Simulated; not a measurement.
# C3H6O2: geometry at several levels

The task, for C3H6O2: geometry at several levels.

Method: the levels named in each step.

### 1 Starting point

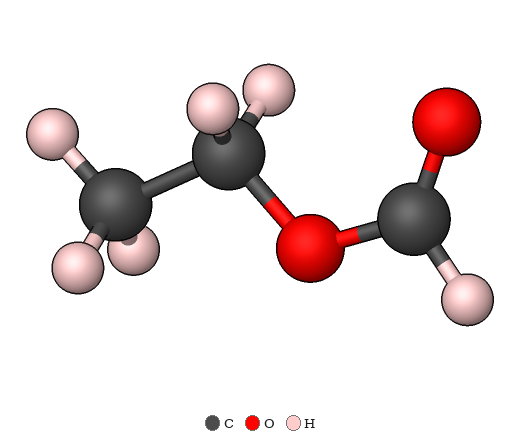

Start, viewed from a chosen angle; carbon dark grey, oxygen red, hydrogen pink.

As a file:

```xyz
11

C    -2.2782   -0.1699   -0.1798
C    -0.8970    0.2331    0.2998
O     0.0798   -0.4218   -0.5229
C     1.3437   -0.1804   -0.2397
O     1.7580    0.5285    0.6295
H    -2.4016   -1.2461   -0.1072
H    -3.0324    0.3171    0.4316
H    -2.4155    0.1268   -1.2171
H    -0.7323   -0.0638    1.3414
H    -0.7463    1.3159    0.2259
H     1.9804   -0.7449   -0.9424
```

### 2 A rough first relaxation, PBE-D4/def2-SVP

This run stands in another session on the same molecule. It ended at:

```xyz
11

C    -2.2800   -0.1699   -0.1809
C    -0.9019    0.2333    0.3001
O     0.0754   -0.4328   -0.5358
C     1.3653   -0.1820   -0.2418
O     1.7646    0.5393    0.6449
H    -2.4232   -1.2662   -0.1073
H    -3.0561    0.3227    0.4378
H    -2.4375    0.1292   -1.2362
H    -0.7227   -0.0552    1.3577
H    -0.7369    1.3301    0.2371
H     2.0117   -0.7541   -0.9567
```

### 3 Relaxation, HF/STO-3G

input.yaml reads:

```yaml
crystal:
  periodic: [false, false, false]
  atoms:
    - { symbol: C, position_ang: [-2.2799875, -0.16986551, -0.18086819] }
    - { symbol: C, position_ang: [-0.90192887, 0.23333303, 0.30005688] }
    - { symbol: O, position_ang: [0.07544172, -0.43282322, -0.53575406] }
    - { symbol: C, position_ang: [1.36527836, -0.18203085, -0.24177979] }
    - { symbol: O, position_ang: [1.76460906, 0.53929603, 0.64490626] }
    - { symbol: H, position_ang: [-2.42321112, -1.2662147, -0.1072787] }
    - { symbol: H, position_ang: [-3.05609371, 0.32272261, 0.43784607] }
    - { symbol: H, position_ang: [-2.43751431, 0.12920677, -1.2361608] }
    - { symbol: H, position_ang: [-0.72273374, -0.05518006, 1.3577165] }
    - { symbol: H, position_ang: [-0.73692362, 1.33005596, 0.2371011] }
    - { symbol: H, position_ang: [2.01165372, -0.75414006, -0.95666526] }
basis:
  gaussian: { orbitals: STO-3G }
hamiltonian:
  xc: hf
relax:
  f_tol: 0.002
  max_steps: 150
```

Command:

```console
$ dft run input.yaml --threads 4 --pin off --max-ram 10240MiB --backend cpu --events-out ev --progress --plain --runs-dir out
```

The program printed, cut to the lines that bear on the results:

```text
Warning: RAYON_NUM_THREADS=4 ignored (pool sized by the plan → 4); use --threads N
[...]
Functional definition: HF
[...]
481 factors; integrals over basis functions are off by at most 1.1e-5 eV
[...]
mean field -7166.89918011 eV, -263.3786869705 hartree, gradient 1.2e-5 eV, S^2 0.000000; 0 other end points of the search recorded, 0 dependent functions left out
[...]
reference -7166.89918011 eV, -263.3786869705 hartree; 20, 20 occupied and 11, 11 virtual orbitals, 481 factors
relax step   1: F+E_penalty+E_count = -7166.89918011 eV  Δ(F+E_penalty+E_count) = +0.000e0 eV  max|allowed force component| = 2.251e0 eV/Å  Δτ_max = 0.0000 Å  (36 SCF iters, accepted)
[...]
relax step   7: F+E_penalty+E_count = -7167.02243079 eV  Δ(F+E_penalty+E_count) = -9.988e-6 eV  max|allowed force component| = 2.733e-3 eV/Å  Δτ_max = 0.0012 Å  (30 SCF iters, accepted)
[...]
relax step   8: F+E_penalty+E_count = -7167.02243178 eV  Δ(F+E_penalty+E_count) = -9.887e-7 eV  max|allowed force component| = 1.160e-3 eV/Å  Δτ_max = 0.0005 Å  (30 SCF iters, accepted)
481 factors; integrals over basis functions are off by at most 1.1e-5 eV
[...]
mean field -7167.02243178 eV, -263.3832163857 hartree, gradient 2.3e-5 eV, S^2 0.000000; 1 other end points of the search recorded, 0 dependent functions left out
[...]
reference -7167.02243178 eV, -263.3832163857 hartree; 20, 20 occupied and 11, 11 virtual orbitals, 481 factors
Total energy: -7167.02243178 eV, -263.3832163857 hartree
Atom 0 at    -2.298023    -0.164912    -0.174067 Å, force     0.000825     0.000337    -0.000244 eV/Å
Atom 1 at    -0.877231     0.219082     0.280458 Å, force    -0.000511    -0.000113     0.000805 eV/Å
Atom 2 at     0.061993    -0.462527    -0.574845 Å, force     0.000203    -0.000293    -0.000443 eV/Å
Atom 3 at     1.378683    -0.182614    -0.241740 Å, force     0.001160    -0.000370    -0.000057 eV/Å
Atom 4 at     1.727038     0.548572     0.662456 Å, force    -0.000478     0.000845     0.000048 eV/Å
Atom 5 at    -2.442880    -1.237968    -0.095873 Å, force    -0.000173    -0.000196    -0.000039 eV/Å
Atom 6 at    -3.031590     0.333760     0.452149 Å, force    -0.000025     0.000162     0.000144 eV/Å
Atom 7 at    -2.458369     0.132863    -1.205654 Å, force    -0.000157    -0.000004    -0.000132 eV/Å
Atom 8 at    -0.720443    -0.069274     1.325970 Å, force    -0.000016    -0.000154    -0.000306 eV/Å
Atom 9 at    -0.735937     1.303763     0.214503 Å, force    -0.000025     0.000000     0.000210 eV/Å
Atom 10 at     2.055349    -0.726386    -0.924237 Å, force    -0.000805    -0.000214     0.000016 eV/Å
Dipole moment:    -0.187060    -0.065163    -0.078941 e Å
```

Run time: 3.8 s. Hardware: 4 threads of Arm Neoverse N1, shared host; peak memory 0.089 GiB.

The steps of the relaxation:

```csv
step,E - E(step 1) (eV),largest force component (eV/Å)
1,0.0000,2.2514
2,-0.1156,0.7275
3,-0.1227,0.1025
4,-0.1189,0.2838
5,-0.1231,0.0679
6,-0.1232,0.0155
7,-0.1233,0.0027
8,-0.1233,0.0012
```

Step 1 is the start. Step 4 was tried and not accepted.

Before: Bond lengths: C1–C2 1.514 Å, C2–O3 1.448 Å, O3–C4 1.346 Å, C4–O5 1.211 Å, C1–H6 1.108 Å, C1–H7 1.108 Å, C1–H8 1.108 Å, C2–H9 1.111 Å, C2–H10 1.111 Å, C4–H11 1.121 Å. Angles (14 of 16 angles, heavy atoms first): C1–C2–O3 108.0°, C2–O3–C4 115.8°, O3–C4–O5 125.9°, C1–C2–H9 112.3°, C1–C2–H10 112.3°, O3–C2–H9 108.7°, O3–C2–H10 108.7°, C2–C1–H6 111.1°, C2–C1–H7 110.0°, C2–C1–H8 111.1°, O3–C4–H11 108.5°, O5–C4–H11 125.5°, H9–C2–H10 106.6°, H6–C1–H7 108.2°.

After: Bond lengths: C1–C2 1.540 Å, C2–O3 1.442 Å, O3–C4 1.387 Å, C4–O5 1.214 Å, C1–H6 1.086 Å, C1–H7 1.086 Å, C1–H8 1.086 Å, C2–H9 1.096 Å, C2–H10 1.096 Å, C4–H11 1.104 Å. Angles (14 of 16 angles, heavy atoms first): C1–C2–O3 107.9°, C2–O3–C4 112.4°, O3–C4–O5 125.0°, C1–C2–H9 110.4°, C1–C2–H10 110.4°, O3–C2–H9 110.4°, O3–C2–H10 110.4°, C2–C1–H6 110.4°, C2–C1–H7 109.8°, C2–C1–H8 110.4°, O3–C4–H11 109.5°, O5–C4–H11 125.5°, H9–C2–H10 107.4°, H6–C1–H7 108.8°.

### 4 Relaxation, HF/6-31G*

input.yaml: that of step 3 with these lines changed.

```diff
@@ -15,3 +15,3 @@
 basis:
-  gaussian: { orbitals: STO-3G }
+  gaussian: { orbitals: "6-31G*" }
 hamiltonian:
```

Command:

```console
$ dft run input.yaml --threads 4 --pin off --max-ram 10240MiB --backend cpu --events-out ev --progress --plain --runs-dir out
```

The program printed:

```text
Warning: RAYON_NUM_THREADS=4 ignored (pool sized by the plan → 4); use --threads N
The last accepted step is kept in <dir> (removed where the run ends without a failure and the disk answers)
Engine: dft, aarch64-unknown-linux-gnu
[... 1 set-up line as earlier in the session ...]
  exchange = exact_x
  correlation = 0
972 factors; integrals over basis functions are off by at most 4.4e-4 eV
mean field evaluation 1: about -7256.8431 eV, gradient 4.2e1 eV
mean field evaluation 2: about -7256.9316 eV, gradient 4.2e1 eV
mean field evaluation 4: about -7260.5617 eV, gradient 4.4e0 eV
mean field evaluation 8: about -7260.6277 eV, gradient 4.4e-1 eV
mean field -7260.62954231 eV, -266.8232142486 hartree, gradient 1.4e-5 eV, S^2 0.000000; 0 other end points of the search recorded, 0 dependent functions left out
the calculation of the forces begins
reference -7260.62954231 eV, -266.8232142486 hartree; 20, 20 occupied and 67, 67 virtual orbitals, 972 factors
relax step   1: F+E_penalty+E_count = -7260.62954231 eV  Δ(F+E_penalty+E_count) = +0.000e0 eV  max|allowed force component| = 2.196e0 eV/Å  Δτ_max = 0.0000 Å  (37 SCF iters, accepted)
these checks for a lower state are left out or cut short: starts, cluster_reference, orbital_swaps, neighbouring_geometries, increment
972 factors; integrals over basis functions are off by at most 4.0e-4 eV
mean field evaluation 16: about -7260.7880 eV, gradient 4.1e-1 eV
mean field -7260.78840829 eV, -266.8290524654 hartree, gradient 2.5e-5 eV, S^2 0.000000; 0 other end points of the search recorded, 0 dependent functions left out
the calculation of the forces begins
reference -7260.78840829 eV, -266.8290524654 hartree; 20, 20 occupied and 67, 67 virtual orbitals, 972 factors
relax step   2: F+E_penalty+E_count = -7260.78840829 eV  Δ(F+E_penalty+E_count) = -1.589e-1 eV  max|allowed force component| = 3.873e-1 eV/Å  Δτ_max = 0.0408 Å  (33 SCF iters, accepted)
these checks for a lower state are left out or cut short: starts, cluster_reference, orbital_swaps, neighbouring_geometries, increment
972 factors; integrals over basis functions are off by at most 3.9e-4 eV
mean field -7260.79641249 eV, -266.8293466145 hartree, gradient 2.4e-5 eV, S^2 0.000000; 0 other end points of the search recorded, 0 dependent functions left out
the calculation of the forces begins
reference -7260.79641249 eV, -266.8293466145 hartree; 20, 20 occupied and 67, 67 virtual orbitals, 972 factors
relax step   3: F+E_penalty+E_count = -7260.79641249 eV  Δ(F+E_penalty+E_count) = -8.004e-3 eV  max|allowed force component| = 1.961e-1 eV/Å  Δτ_max = 0.0099 Å  (36 SCF iters, accepted)
these checks for a lower state are left out or cut short: starts, cluster_reference, orbital_swaps, neighbouring_geometries, increment
972 factors; integrals over basis functions are off by at most 3.9e-4 eV
mean field evaluation 32: about -7260.7966 eV, gradient 2.5e-5 eV
mean field -7260.79660152 eV, -266.8293535611 hartree, gradient 2.6e-5 eV, S^2 0.000000; 0 other end points of the search recorded, 0 dependent functions left out
the calculation of the forces begins
reference -7260.79660152 eV, -266.8293535611 hartree; 20, 20 occupied and 67, 67 virtual orbitals, 972 factors
relax step   4: F+E_penalty+E_count = -7260.79660152 eV  Δ(F+E_penalty+E_count) = -1.890e-4 eV  max|allowed force component| = 1.545e-1 eV/Å  Δτ_max = 0.0070 Å  (27 SCF iters, accepted)
these checks for a lower state are left out or cut short: starts, cluster_reference, orbital_swaps, neighbouring_geometries, increment
972 factors; integrals over basis functions are off by at most 3.9e-4 eV
mean field -7260.79240085 eV, -266.8291991894 hartree, gradient 2.5e-5 eV, S^2 0.000000; 0 other end points of the search recorded, 0 dependent functions left out
the calculation of the forces begins
reference -7260.79240085 eV, -266.8291991894 hartree; 20, 20 occupied and 67, 67 virtual orbitals, 972 factors
relax step   5: F+E_penalty+E_count = -7260.79240085 eV  Δ(F+E_penalty+E_count) = +4.201e-3 eV  max|allowed force component| = 3.755e-1 eV/Å  Δτ_max = 0.0214 Å  (36 SCF iters, rejected (line search))
these checks for a lower state are left out or cut short: starts, cluster_reference, orbital_swaps, neighbouring_geometries, increment
972 factors; integrals over basis functions are off by at most 4.0e-4 eV
mean field -7260.79716307 eV, -266.8293741977 hartree, gradient 1.4e-5 eV, S^2 0.000000; 0 other end points of the search recorded, 0 dependent functions left out
the calculation of the forces begins
reference -7260.79716307 eV, -266.8293741977 hartree; 20, 20 occupied and 67, 67 virtual orbitals, 972 factors
relax step   6: F+E_penalty+E_count = -7260.79716307 eV  Δ(F+E_penalty+E_count) = -5.616e-4 eV  max|allowed force component| = 1.077e-2 eV/Å  Δτ_max = 0.0048 Å  (30 SCF iters, accepted)
these checks for a lower state are left out or cut short: starts, cluster_reference, orbital_swaps, neighbouring_geometries, increment
972 factors; integrals over basis functions are off by at most 4.0e-4 eV
mean field -7260.79717349 eV, -266.8293745806 hartree, gradient 2.1e-5 eV, S^2 0.000000; 0 other end points of the search recorded, 0 dependent functions left out
the calculation of the forces begins
reference -7260.79717349 eV, -266.8293745806 hartree; 20, 20 occupied and 67, 67 virtual orbitals, 972 factors
relax step   7: F+E_penalty+E_count = -7260.79717349 eV  Δ(F+E_penalty+E_count) = -1.042e-5 eV  max|allowed force component| = 2.939e-3 eV/Å  Δτ_max = 0.0033 Å  (27 SCF iters, accepted)
these checks for a lower state are left out or cut short: starts, cluster_reference, orbital_swaps, neighbouring_geometries, increment
972 factors; integrals over basis functions are off by at most 4.0e-4 eV
mean field -7260.79717494 eV, -266.8293746338 hartree, gradient 1.2e-5 eV, S^2 0.000000; 0 other end points of the search recorded, 0 dependent functions left out
the calculation of the forces begins
reference -7260.79717494 eV, -266.8293746338 hartree; 20, 20 occupied and 67, 67 virtual orbitals, 972 factors
relax step   8: F+E_penalty+E_count = -7260.79717494 eV  Δ(F+E_penalty+E_count) = -1.448e-6 eV  max|allowed force component| = 5.896e-3 eV/Å  Δτ_max = 0.0014 Å  (27 SCF iters, accepted)
these checks for a lower state are left out or cut short: starts, cluster_reference, orbital_swaps, neighbouring_geometries, increment
972 factors; integrals over basis functions are off by at most 4.0e-4 eV
mean field -7260.79717549 eV, -266.8293746540 hartree, gradient 5.6e-5 eV, S^2 0.000000; 0 other end points of the search recorded, 0 dependent functions left out
the calculation of the forces begins
reference -7260.79717549 eV, -266.8293746540 hartree; 20, 20 occupied and 67, 67 virtual orbitals, 972 factors
relax step   9: F+E_penalty+E_count = -7260.79717549 eV  Δ(F+E_penalty+E_count) = -5.484e-7 eV  max|allowed force component| = 2.202e-3 eV/Å  Δτ_max = 0.0007 Å  (23 SCF iters, accepted)
these checks for a lower state are left out or cut short: starts, cluster_reference, orbital_swaps, neighbouring_geometries, increment
972 factors; integrals over basis functions are off by at most 4.0e-4 eV
mean field evaluation 64: about -7260.7972 eV, gradient 1.1e-2 eV
mean field -7260.79717559 eV, -266.8293746579 hartree, gradient 2.9e-5 eV, S^2 0.000000; 0 other end points of the search recorded, 0 dependent functions left out
the calculation of the forces begins
reference -7260.79717559 eV, -266.8293746579 hartree; 20, 20 occupied and 67, 67 virtual orbitals, 972 factors
relax step  10: F+E_penalty+E_count = -7260.79717559 eV  Δ(F+E_penalty+E_count) = -1.053e-7 eV  max|allowed force component| = 2.488e-4 eV/Å  Δτ_max = 0.0001 Å  (22 SCF iters, accepted)
972 factors; integrals over basis functions are off by at most 4.0e-4 eV
mean field -7260.79717559 eV, -266.8293746579 hartree, gradient 2.9e-5 eV, S^2 0.000000; 1 other end points of the search recorded, 0 dependent functions left out
the calculation of the forces begins
reference -7260.79717559 eV, -266.8293746579 hartree; 20, 20 occupied and 67, 67 virtual orbitals, 972 factors
Total energy: -7260.79717559 eV, -266.8293746579 hartree
Atom 0 at    -2.265596    -0.170629    -0.182041 Å, force    -0.000249     0.000226     0.000238 eV/Å
Atom 1 at    -0.895855     0.242493     0.311569 Å, force    -0.000077    -0.000160    -0.000212 eV/Å
Atom 2 at     0.070578    -0.412148    -0.509688 Å, force     0.000115     0.000101     0.000215 eV/Å
Atom 3 at     1.339768    -0.186548    -0.247076 Å, force     0.000095     0.000050     0.000033 eV/Å
Atom 4 at     1.757035     0.513092     0.612158 Å, force    -0.000030    -0.000062    -0.000007 eV/Å
Atom 5 at    -2.392624    -1.244671    -0.109923 Å, force     0.000089    -0.000021     0.000021 eV/Å
Atom 6 at    -3.032752     0.307365     0.418236 Å, force    -0.000049    -0.000069    -0.000019 eV/Å
Atom 7 at    -2.406322     0.122473    -1.216058 Å, force     0.000043     0.000025    -0.000014 eV/Å
Atom 8 at    -0.734798    -0.049166     1.340327 Å, force     0.000002    -0.000065    -0.000106 eV/Å
Atom 9 at    -0.748511     1.311352     0.239681 Å, force    -0.000042     0.000039    -0.000076 eV/Å
Atom 10 at     1.967669    -0.739254    -0.938065 Å, force     0.000103    -0.000065    -0.000072 eV/Å
Dipole moment:    -0.382323    -0.157212    -0.189418 e Å
```

It took 9.5 s on 4 threads of Arm Neoverse N1, shared host; peak memory 0.15 GiB.

Step by step:

```csv
step,energy from step 1 (eV),largest force component (eV/Å)
1,0.0000,2.1963
2,-0.1589,0.3873
3,-0.1669,0.1961
4,-0.1671,0.1545
5,-0.1629,0.3755
6,-0.1676,0.0108
7,-0.1676,0.0029
8,-0.1676,0.0059
9,-0.1676,0.0022
10,-0.1676,0.0002
```

Step 1 is the start. Step 5 was tried and not accepted.

Before: Bond lengths: C1–C2 1.514 Å, C2–O3 1.448 Å, O3–C4 1.346 Å, C4–O5 1.211 Å, C1–H6 1.108 Å, C1–H7 1.108 Å, C1–H8 1.108 Å, C2–H9 1.111 Å, C2–H10 1.111 Å, C4–H11 1.121 Å. Angles (14 of 16 angles, heavy atoms first): C1–C2–O3 108.0°, C2–O3–C4 115.8°, O3–C4–O5 125.9°, C1–C2–H9 112.3°, C1–C2–H10 112.3°, O3–C2–H9 108.7°, O3–C2–H10 108.7°, C2–C1–H6 111.1°, C2–C1–H7 110.0°, C2–C1–H8 111.1°, O3–C4–H11 108.5°, O5–C4–H11 125.5°, H9–C2–H10 106.6°, H6–C1–H7 108.2°.

After: Bond lengths: C1–C2 1.513 Å, C2–O3 1.427 Å, O3–C4 1.316 Å, C4–O5 1.184 Å, C1–H6 1.084 Å, C1–H7 1.085 Å, C1–H8 1.084 Å, C2–H9 1.081 Å, C2–H10 1.081 Å, C4–H11 1.085 Å. Angles (14 of 16 angles, heavy atoms first): C1–C2–O3 107.5°, C2–O3–C4 117.4°, O3–C4–O5 125.9°, C1–C2–H9 111.8°, C1–C2–H10 111.8°, O3–C2–H9 108.8°, O3–C2–H10 108.8°, C2–C1–H6 110.8°, C2–C1–H7 109.8°, C2–C1–H8 110.8°, O3–C4–H11 110.1°, O5–C4–H11 124.0°, H9–C2–H10 108.0°, H6–C1–H7 108.5°.

(Part 1 of 2 ends here.)
